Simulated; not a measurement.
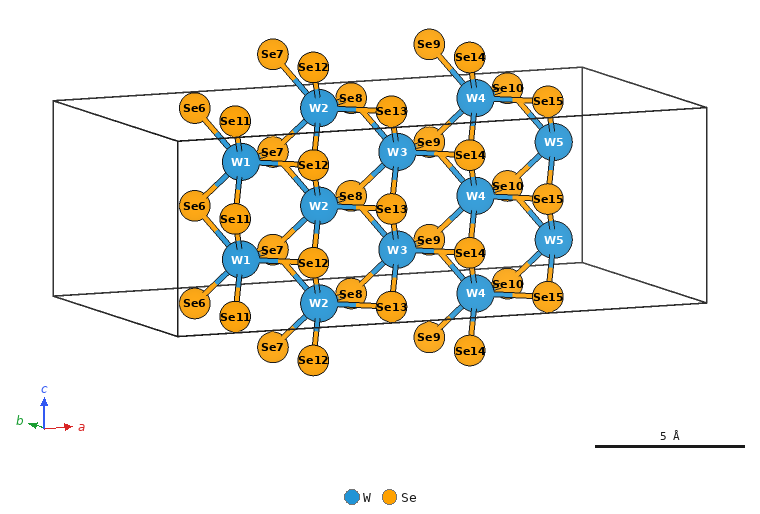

**Figure 1.** The input geometry (ball-and-stick view of the 2 repeat of the cell, with the vacuum cut short, seen slightly off an axis; bonded neighbours outside the cell are drawn too; atoms are numbered from 1 in the order of the input).

Geometry relaxation, with input and output: WSe2 (part 1 of 4)

The run: geometry relaxation of WSe2 (15 atoms in the cell). Method and program: DFT PBE, scalar-relativistic, plane waves, PAW, spin-polarised.

It belongs to a series of runs on one base structure; here: zigzag ribbon, 5 formula units a period, edge spins opposed. Figures and captions count atoms from 1; the log counts them from 0 in places.

### The input
```yaml
crystal:
  lattice:
    - [21.5, 0.0, 0.0]
    - [0.0, 12.7, 0.0]
    - [0.0, 0.0, 3.3201912925]
  atoms:
    - { symbol: W, position: [0.2548134104, 0.5, 0.5], spin: 1.0 }
    - { symbol: W, position: [0.3885515502, 0.5, 0.0] }
    - { symbol: W, position: [0.52228969, 0.5, 0.5] }
    - { symbol: W, position: [0.6560278297, 0.5, 0.0] }
    - { symbol: W, position: [0.7897659695, 0.5, 0.5], spin: -1.0 }
    - { symbol: Se, position: [0.2102340305, 0.6321480993, 0.0], spin: 1.0 }
    - { symbol: Se, position: [0.3439721703, 0.6321480993, 0.5] }
    - { symbol: Se, position: [0.47771031, 0.6321480993, 0.0] }
    - { symbol: Se, position: [0.6114484498, 0.6321480993, 0.5] }
    - { symbol: Se, position: [0.7451865896, 0.6321480993, 0.0], spin: -1.0 }
    - { symbol: Se, position: [0.2102340305, 0.3678519007, 0.0], spin: 1.0 }
    - { symbol: Se, position: [0.3439721703, 0.3678519007, 0.5] }
    - { symbol: Se, position: [0.47771031, 0.3678519007, 0.0] }
    - { symbol: Se, position: [0.6114484498, 0.3678519007, 0.5] }
    - { symbol: Se, position: [0.7451865896, 0.3678519007, 0.0], spin: -1.0 }
basis:
  ecutwfc: 420
kpoints:
  mp_grid: { grid: [1, 1, 16] }
hamiltonian:
  xc: pbe
scf:
  occupations: { method: gaussian, width: 0.05 }
  lower_state_search: "off"
output:
  forces: true
  stress: true
  eigenvalues: true
  populations: true
  write_density: true
  write_potential: true
  elf: true
  volumetric_format: npy
magnetization:
  spin_polarized: true
relax:
  adjacent_minimum: "off"
  f_tol: 0.02
  max_steps: 45
  cell: { fix: [a, b, alpha, beta, gamma], stress_tol: 0.03 }
```

Machine: 4 threads of Arm Neoverse V2, 24 GiB of memory available, shared host.

Launch command:
```bash
dft run input.yaml --threads 4 --pin off --max-ram 11264MiB --backend cpu --events-out ev --progress --plain --runs-dir out
```

### What the program printed
```
Engine: dft, aarch64-unknown-linux-gnu
Pseudopotentials: kind: paw
Pseudopotential: W, paw, valence charge 14, recommended cutoff 420 eV (normal), W.paw
Pseudopotential: Se, paw, valence charge 16, recommended cutoff 420 eV (normal), Se.paw
Functional definition: PBE
  parameter kappa = 0.804
  parameter beta = 0.06672455060314922
  exchange = pbe_x(kappa = kappa, mu = beta*pi^2/3)
  correlation = pbe_c(beta = beta)
Crystal: 15 atoms, lattice volume = 906.578 Å³
Basis set: ecut = 420 eV, 17763 PW (Γ), exchange–correlation on 288×180×48 points (8 copies of the dense FFT grid, shifted against one another)
Bands: 142, of which v1, the nominal top of the filled ones, is band 115 counted from 1 (114 counted from 0)
Symmetry: 4 space group operations
Space group: Pmm2 (ITA 25), of the structure as read, at distance tolerance 9.7e-5 Å
Magnetic group: BNS 25.57 (UNI 155), of the structure as read, at distance tolerance 9.7e-5 Å
k-points: 9 of 16
Non-local potential: W, projectors of the file, l = 0: 3, l = 1: 2, l = 2: 2, l = 3: 1
Non-local potential: Se, projectors of the file, l = 0: 2, l = 1: 2, l = 2: 3, l = 3: 1
PAW form: soft (Blöchl's): semilocal exchange-correlation on the pseudo side does not see the compensation charge
PAW one-centre angular grid: W, 590 points (default); XC on 64 Gauss nodes
PAW one-centre angular grid: Se, 590 points (default); XC on 64 Gauss nodes
Initial density: superposition of atomic densities (neutral atoms: chi_scale 0, normalization atom)
Starting moments: Σ|m| = 6 μB on 6 of 15 sites
Starting magnetic order: compensated ferrimagnet; no operation exchanges its spin sublattices
Initial wavefunctions: pseudopotential atomic-orbital guess
Functional: x = pbe(κ = 0.804, μ = 0.2195149727645171), c = pbe(β = 0.06672455060314922)
SCF iter   1: F=—  HF=-106620.100495 eV  |F-HF|=—  |Δ(HF+E_count)|=         —  Δρ=3.03e-2 (↑2.93e-2 ↓3.03e-2)  dr2=1.62e1  dr2_m=6.27e0  M=-0.185 μB ∫|m|=0.888 μB  β_m=0.30  ethr=3.10e-3  ⟨swp⟩=7.8  Hψ=9752  notcnv=0  defer=72
preconditioner: auto → LDOS  [metal: Δε(μ)=0.014 eV  Ē_g=8.798 eV  σ=0.050 eV  W_gap=0.15  n_scr=160 (ndim 8)  ℏωp=11.7 eV  f_vac=0.609  D(μ)=3.32/eV (n_scr^D=14)]
spin=Collinear: LDOS preconditioning applied to the charge; magnetization (m = ρ↑ − ρ↓) channel mixes plain (no charge-response kernel on spin).
SCF iter   2: F=—  HF=-106618.564099 eV  |F-HF|=—  |Δ(HF+E_count)|=    1.54e0  Δρ=2.10e-2 (↑2.03e-2 ↓2.10e-2)  dr2=4.98e0  dr2_m=3.12e0  M=-0.359 μB ∫|m|=0.833 μB  β_m=0.30  ethr=3.10e-3  ⟨swp⟩=2.0  Hψ=3437  notcnv=0  defer=387
SCF iter   3: F=—  HF=-106618.780503 eV  |F-HF|=—  |Δ(HF+E_count)|=   2.16e-1  Δρ=1.58e-2 (↑1.58e-2 ↓1.48e-2)  dr2=2.02e1  dr2_m=1.55e0  M=0.042 μB ∫|m|=0.892 μB  β_m=0.30  ethr=2.17e-3  ⟨swp⟩=3.2  Hψ=4384  notcnv=0  defer=372
SCF iter   4: F=—  HF=-106618.584422 eV  |F-HF|=—  |Δ(HF+E_count)|=   1.96e-1  Δρ=1.06e-2 (↑1.06e-2 ↓1.06e-2)  dr2=5.55e0  dr2_m=7.72e-1  M=0.091 μB ∫|m|=0.997 μB  β_m=0.30  ethr=2.17e-3  ⟨swp⟩=1.2  Hψ=2489  notcnv=0  defer=369
SCF iter   5: F=—  HF=-106618.682493 eV  |F-HF|=—  |Δ(HF+E_count)|=   9.81e-2  Δρ=7.83e-3 (↑7.33e-3 ↓7.83e-3)  dr2=3.99e0  dr2_m=3.88e-1  M=-0.597 μB ∫|m|=0.755 μB  β_m=0.30  ethr=2.17e-3  ⟨swp⟩=2.6  Hψ=3524  notcnv=0  defer=367
SCF iter   6: F=—  HF=-106618.595654 eV  |F-HF|=—  |Δ(HF+E_count)|=   8.68e-2  Δρ=5.20e-3 (↑5.11e-3 ↓5.20e-3)  dr2=1.21e0  dr2_m=1.89e-1  M=-0.554 μB ∫|m|=1.055 μB  β_m=0.30  ethr=1.74e-3  ⟨swp⟩=2.5  Hψ=2688  notcnv=0  defer=367
SCF iter   7: F=—  HF=-106618.592695 eV  |F-HF|=—  |Δ(HF+E_count)|=   2.96e-3  Δρ=3.79e-3 (↑3.79e-3 ↓3.48e-3)  dr2=6.21e-1  dr2_m=9.65e-2  M=-0.542 μB ∫|m|=1.150 μB  β_m=0.30  ethr=5.24e-4  ⟨swp⟩=2.2  Hψ=2917  notcnv=0  defer=372
SCF iter   8: F=—  HF=-106618.598016 eV  |F-HF|=—  |Δ(HF+E_count)|=   5.32e-3  Δρ=2.60e-3 (↑2.60e-3 ↓2.56e-3)  dr2=3.49e-2  dr2_m=5.36e-2  M=-0.414 μB ∫|m|=1.315 μB  β_m=0.30  ethr=2.70e-4  ⟨swp⟩=1.8  Hψ=2581  notcnv=0  defer=374
SCF iter   9: F=—  HF=-106618.613288 eV  |F-HF|=—  |Δ(HF+E_count)|=   1.53e-2  Δρ=1.97e-3 (↑1.97e-3 ↓1.80e-3)  dr2=2.40e-2  dr2_m=2.89e-2  M=-0.416 μB ∫|m|=1.363 μB  β_m=0.30  ethr=1.52e-5  ⟨swp⟩=2.0  Hψ=2932  notcnv=0  defer=374
SCF iter  10: F=—  HF=-106618.623245 eV  |F-HF|=—  |Δ(HF+E_count)|=   9.96e-3  Δρ=1.43e-3 (↑1.42e-3 ↓1.43e-3)  dr2=6.98e-4  dr2_m=1.68e-2  M=-0.385 μB ∫|m|=1.436 μB  β_m=0.30  ethr=1.04e-5  ⟨swp⟩=1.8  Hψ=2458  notcnv=0  defer=374
SCF iter  11: F=—  HF=-106618.630685 eV  |F-HF|=—  |Δ(HF+E_count)|=   7.44e-3  Δρ=1.19e-3 (↑1.06e-3 ↓1.19e-3)  dr2=7.50e-3  dr2_m=1.03e-2  M=-0.384 μB ∫|m|=1.504 μB  β_m=0.30  ethr=3.04e-7  ⟨swp⟩=3.0  Hψ=4333  notcnv=0  defer=374
SCF iter  12: F=—  HF=-106618.635619 eV  |F-HF|=—  |Δ(HF+E_count)|=   4.93e-3  Δρ=8.61e-4 (↑8.26e-4 ↓8.61e-4)  dr2=6.10e-4  dr2_m=5.84e-3  M=-0.425 μB ∫|m|=1.527 μB  β_m=0.30  ethr=3.04e-7  ⟨swp⟩=2.5  Hψ=4369  notcnv=0  defer=374
SCF iter  13: F=—  HF=-106618.639082 eV  |F-HF|=—  |Δ(HF+E_count)|=   3.46e-3  Δρ=8.00e-4 (↑6.57e-4 ↓8.00e-4)  dr2=4.36e-3  dr2_m=4.35e-3  M=-0.436 μB ∫|m|=1.596 μB  β_m=0.30  ethr=2.65e-7  ⟨swp⟩=2.3  Hψ=4053  notcnv=0  defer=374
SCF iter  14: F=—  HF=-106618.641652 eV  |F-HF|=—  |Δ(HF+E_count)|=   2.57e-3  Δρ=5.92e-4 (↑5.92e-4 ↓5.78e-4)  dr2=2.16e-4  dr2_m=2.80e-3  M=-0.476 μB ∫|m|=1.620 μB  β_m=0.30  ethr=2.65e-7  ⟨swp⟩=2.1  Hψ=3531  notcnv=0  defer=374
SCF iter  15: F=—  HF=-106618.643642 eV  |F-HF|=—  |Δ(HF+E_count)|=   1.99e-3  Δρ=5.58e-4 (↑5.05e-4 ↓5.58e-4)  dr2=9.64e-4  dr2_m=2.30e-3  M=-0.494 μB ∫|m|=1.670 μB  β_m=0.30  ethr=9.40e-8  ⟨swp⟩=2.8  Hψ=4163  notcnv=0  defer=374
SCF iter  16: F=—  HF=-106618.645177 eV  |F-HF|=—  |Δ(HF+E_count)|=   1.53e-3  Δρ=4.55e-4 (↑4.48e-4 ↓4.55e-4)  dr2=5.39e-5  dr2_m=1.69e-3  M=-0.517 μB ∫|m|=1.695 μB  β_m=0.30  ethr=9.40e-8  ⟨swp⟩=2.4  Hψ=4300  notcnv=0  defer=374
Mixer restart at iter 16: flushing history
spin-set hold released at iteration 16 (site moments' squared step at or under half its running peak, from the soft ceiling on): the magnetisation degrees of freedom join the quasi-Newton model from the next iteration; the mixer history was flushed
SCF iter  17: F=—  HF=-106618.646688 eV  |F-HF|=—  |Δ(HF+E_count)|=   1.51e-3  Δρ=4.58e-4 (↑4.04e-4 ↓4.58e-4)  dr2=8.25e-4  dr2_m=1.52e-3  M=-0.536 μB ∫|m|=1.737 μB  β_m=0.65  ethr=2.34e-8  ⟨swp⟩=3.0  Hψ=4905  notcnv=0  defer=375
SCF iter  18: F=—  HF=-106618.648855 eV  |F-HF|=—  |Δ(HF+E_count)|=   2.17e-3  Δρ=4.68e-4 (↑3.20e-4 ↓4.68e-4)  dr2=4.45e-3  dr2_m=1.19e-3  M=-0.568 μB ∫|m|=1.811 μB  β_m=0.82  ethr=2.34e-8  ⟨swp⟩=3.2  Hψ=4896  notcnv=0  defer=375
SCF iter  19: F=—  HF=-106618.651143 eV  |F-HF|=—  |Δ(HF+E_count)|=   2.29e-3  Δρ=4.30e-4 (↑3.77e-4 ↓4.30e-4)  dr2=1.39e-2  dr2_m=7.50e-4  M=-0.596 μB ∫|m|=1.862 μB  β_m=0.25  ethr=2.34e-8  ⟨swp⟩=3.9  Hψ=5222  notcnv=0  defer=375  recentre
SCF iter  20: F=—  HF=-106618.650091 eV  |F-HF|=—  |Δ(HF+E_count)|=   1.05e-3  Δρ=3.29e-4 (↑2.57e-4 ↓3.29e-4)  dr2=1.37e-3  dr2_m=6.57e-4  M=-0.599 μB ∫|m|=1.844 μB  β_m=0.37  ethr=2.34e-8  ⟨swp⟩=3.8  Hψ=5228  notcnv=0  defer=375
SCF iter  21: F=—  HF=-106618.651322 eV  |F-HF|=—  |Δ(HF+E_count)|=   1.23e-3  Δρ=1.10e-4 (↑1.10e-4 ↓1.09e-4)  dr2=7.60e-4  dr2_m=5.41e-5  M=-0.622 μB ∫|m|=1.909 μB  β_m=0.44  ethr=2.34e-8  ⟨swp⟩=4.0  Hψ=5632  notcnv=0  defer=375
SCF iter  22: F=—  HF=-106618.651321 eV  |F-HF|=—  |Δ(HF+E_count)|=   2.50e-7  Δρ=9.00e-5 (↑8.95e-5 ↓9.00e-5)  dr2=9.89e-5  dr2_m=4.28e-5  M=-0.624 μB ∫|m|=1.914 μB  β_m=0.72  ethr=2.34e-8  ⟨swp⟩=2.3  Hψ=4396  notcnv=0  defer=375
SCF iter  23: F=—  HF=-106618.651355 eV  |F-HF|=—  |Δ(HF+E_count)|=   3.33e-5  Δρ=7.78e-5 (↑7.78e-5 ↓5.37e-5)  dr2=4.19e-4  dr2_m=2.06e-5  M=-0.622 μB ∫|m|=1.890 μB  β_m=0.72  ethr=2.34e-8  ⟨swp⟩=2.9  Hψ=4388  notcnv=0  defer=375
SCF iter  24: F=—  HF=-106618.651377 eV  |F-HF|=—  |Δ(HF+E_count)|=   2.25e-5  Δρ=1.96e-5 (↑1.42e-5 ↓1.96e-5)  dr2=2.37e-5  dr2_m=2.00e-6  M=-0.623 μB ∫|m|=1.906 μB  β_m=0.81  ethr=2.34e-8  ⟨swp⟩=2.6  Hψ=4286  notcnv=0  defer=375
SCF iter  25: F=—  HF=-106618.651380 eV  |F-HF|=—  |Δ(HF+E_count)|=   2.42e-6  Δρ=1.19e-5 (↑9.69e-6 ↓1.19e-5)  dr2=1.80e-5  dr2_m=5.16e-7  M=-0.623 μB ∫|m|=1.907 μB  β_m=0.78  ethr=1.03e-8  ⟨swp⟩=2.0  Hψ=2808  notcnv=0  defer=375
SCF iter  26: F=—  HF=-106618.651379 eV  |F-HF|=—  |Δ(HF+E_count)|=   4.76e-8  Δρ=6.49e-6 (↑5.93e-6 ↓6.49e-6)  dr2=4.64e-6  dr2_m=1.35e-7  M=-0.623 μB ∫|m|=1.908 μB  β_m=0.67  ethr=7.85e-9  ⟨swp⟩=2.0  Hψ=2795  notcnv=0  defer=375
SCF iter  27: F=—  HF=-106618.651379 eV  |F-HF|=—  |Δ(HF+E_count)|=   4.66e-8  Δρ=2.79e-6 (↑2.56e-6 ↓2.79e-6)  dr2=6.36e-7  dr2_m=3.02e-8  M=-0.623 μB ∫|m|=1.909 μB  β_m=0.57  ethr=2.02e-9  ⟨swp⟩=2.3  Hψ=2957  notcnv=0  defer=375
SCF iter  28: F=—  HF=-106618.651379 eV  |F-HF|=—  |Δ(HF+E_count)|=   5.10e-8  Δρ=1.55e-6 (↑9.84e-7 ↓1.55e-6)  dr2=1.16e-7  dr2_m=6.08e-9  M=-0.623 μB ∫|m|=1.909 μB  β_m=0.51  ethr=2.77e-10  ⟨swp⟩=2.9  Hψ=3052  notcnv=0  defer=375
iter 29 did not close the SCF: its close was put off for a magnetic moment that had not settled (scf_convergence_deferred on its scf_iter line)
SCF iter  29: F=-106618.651379 eV  HF=-106618.651379 eV  |F-HF|=2.92e-8  |Δ(HF+E_count)|=   6.88e-9  Δρ=9.14e-7 (↑9.14e-7 ↓5.68e-7)  dr2=3.84e-8  dr2_m=2.37e-9  M=-0.623 μB ∫|m|=1.909 μB  β_m=0.47  ethr=4.35e-11  ⟨swp⟩=20.6  Hψ=19544  notcnv=0
iter 30 did not close the SCF: its close was put off for a magnetic moment that had not settled (scf_convergence_deferred on its scf_iter line)
SCF iter  30: F=-106618.651379 eV  HF=-106618.651379 eV  |F-HF|=4.58e-9  |Δ(HF+E_count)|=   1.82e-9  Δρ=5.07e-7 (↑3.24e-7 ↓5.07e-7)  dr2=8.32e-9  dr2_m=8.27e-10  M=-0.623 μB ∫|m|=1.909 μB  β_m=0.45  ethr=1.67e-11  ⟨swp⟩=8.5  Hψ=14735  notcnv=0
SCF iter  31: F=-106618.651379 eV  HF=-106618.651379 eV  |F-HF|=9.17e-10  |Δ(HF+E_count)|=   1.72e-9  Δρ=2.35e-7 (↑1.60e-7 ↓2.35e-7)  dr2=1.52e-9  dr2_m=2.26e-10  M=-0.623 μB ∫|m|=1.909 μB  ethr=3.62e-12  ⟨swp⟩=7.7  Hψ=14248  notcnv=0
SCF 1 converged in 31 iterations: F = -106618.651379 eV  dr2 = 1.52e-9
  greatest PAW one-centre occupation: 1.000 electrons in one spin orbital (limit 2), on the Se atom at site 14 (counted from 0), in its partial waves of l = 2
relax step   1: F+E_penalty+E_count = -106618.65137938 eV  Δ(F+E_penalty+E_count) = +0.000e0 eV  max|allowed force component| = 1.736e0 eV/Å  Δτ_max = 0.0000 Å  P = -0.566 GPa  Ω = 906.578 Å³  fix = [a, b, alpha, beta, gamma]  reactions: a -0.190, b -0.417 GPa  (31 SCF iters, dr2 threshold 1.00e-7 eV, accepted)
Crystal: 15 atoms, lattice volume = 898.519 Å³
Basis set: ecut = 420 eV, 17603 PW (Γ), exchange–correlation on 288×180×48 points (8 copies of the dense FFT grid, shifted against one another)
Initial density: handed on by an earlier stage of this run
Starting moments: Σ|m| = 6 μB on 6 of 15 sites; this step starts from the density that it was given
Initial wavefunctions: those handed on with the density
iter 1 solved again at ethr=2.33e-4 eV; its pass at ethr=3.10e-3 eV (dr2=5.37e-1 eV) is discarded
```

The PBE cell relaxation behind this (15 atoms in its input) needed 35 min of wall time on 4 threads of Arm Neoverse V2. The machine was shared, and the program was a development build.
